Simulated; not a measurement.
# 1T-GeS₂ monolayer: how its atoms lie

1T-GeS₂ monolayer; a = 3.414 Å in the plane. Cell and atoms were relaxed with PBE with D3(BJ) dispersion.

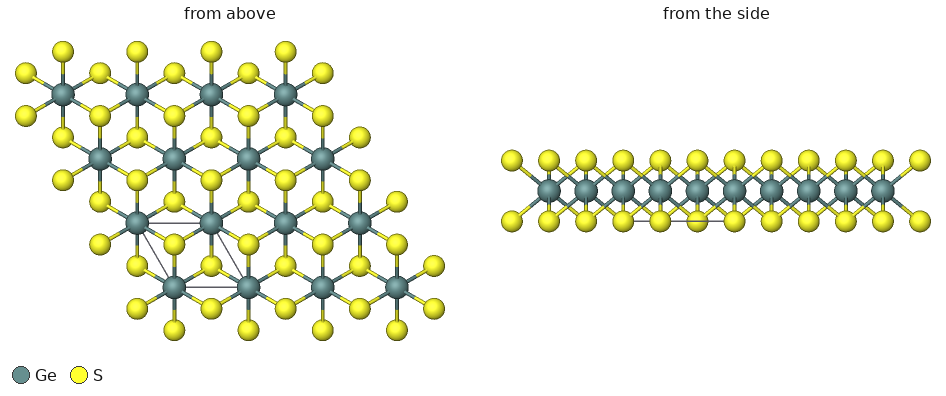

From bottom to top the planes hold S, Ge, S, and the layer measures 2.80 Å from the lowest to the highest nuclei. Around each Ge lie six S, at the corners of a regular octahedron, 2.42 Å away. Seen from above, the upper and lower neighbours of Ge show at different places, turned by about 60°, which tells the octahedron from a prism.

The run (cell relaxation, PBE-D3(BJ), GeS2, 3 atoms, k-mesh 12×12×1, cutoff 420 eV) took 32 s on 2 threads of Arm Neoverse V1, shared host.
